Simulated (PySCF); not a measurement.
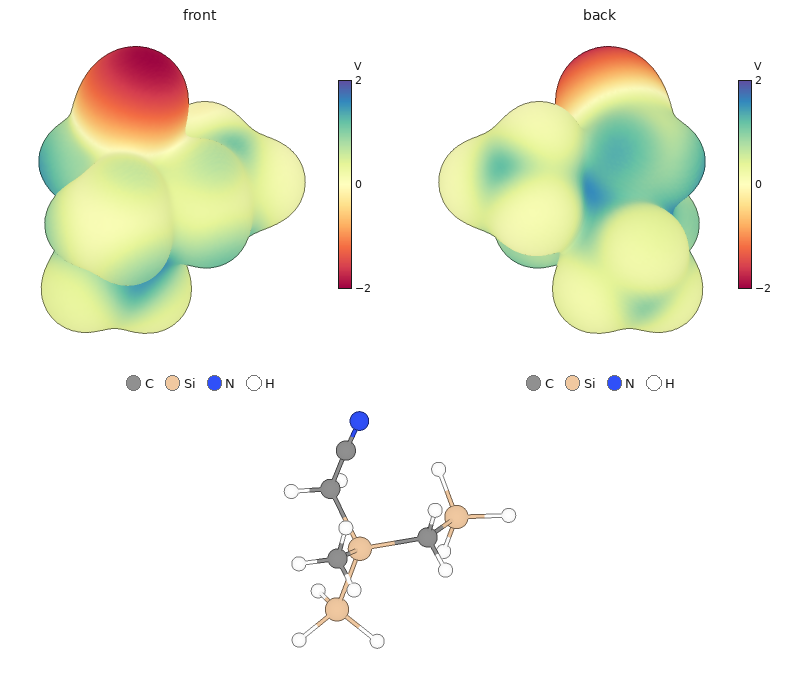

*C$_{4}$H$_{13}$NSi$_{3}$. The electrostatic potential painted on the density surface at 0.002 e/bohr³, seen from the front and from behind; red is negative and blue positive. The bare structure is drawn below in the same view.*

Geometry: GFN2-xTB.

All numbers below come from PySCF 2.14.0, PBE0/pcSseg-1, SCF density, gas phase, non-relativistic.

Input file:

```
{"job": {"kind": "nmr", "xc": "PBE0", "basis": "pcSseg-1"}, "charge": 0, "multiplicity": 1}
C     -1.900666     0.675451     1.305769
Si    -0.584993    -0.032022     0.113806
Si    -1.320568    -1.884767    -1.080468
C      1.032217    -0.331772     1.087547
Si     2.569063    -0.780555     0.059132
C     -0.212557     1.410725    -1.131562
C      0.310211     2.535239    -0.431525
N      0.724215     3.413479     0.176508
H     -1.554182     1.596189     1.768883
H     -2.829417     0.900858     0.787966
H     -2.134230    -0.025469     2.101916
H     -2.775545    -2.049652    -1.007115
H     -0.737176    -3.128250    -0.573080
H     -0.989909    -1.812488    -2.507973
H      0.858754    -1.126313     1.814607
H      1.262776     0.562597     1.669079
H      3.675367    -1.131107     0.952578
H      2.960855     0.351589    -0.781874
H      2.245748    -1.927006    -0.799367
H      0.515120     1.088208    -1.876245
H     -1.124001     1.712010    -1.649054
```

Launched as:

```sh
OMP_NUM_THREADS=1 python probes_run.py task.json out
```

Q: Describe the electrostatic potential map.

A: The most negative region (about −1.9 V) lies over N8, the most positive (about +1.5 V) over Si2, Si3 and Si5. N8 is a likely acceptor of a hydrogen bond.

Q: How polar is the molecule by this calculation?

A: Its dipole moment is 3.47 D.

Cost: the PBE0/pcSseg-1 NMR shielding run behind this (21 atoms in its input) took 1.8 min of wall time on one thread of Arm Neoverse N1, with a peak memory of 1.1 GiB. The host was shared with other jobs.
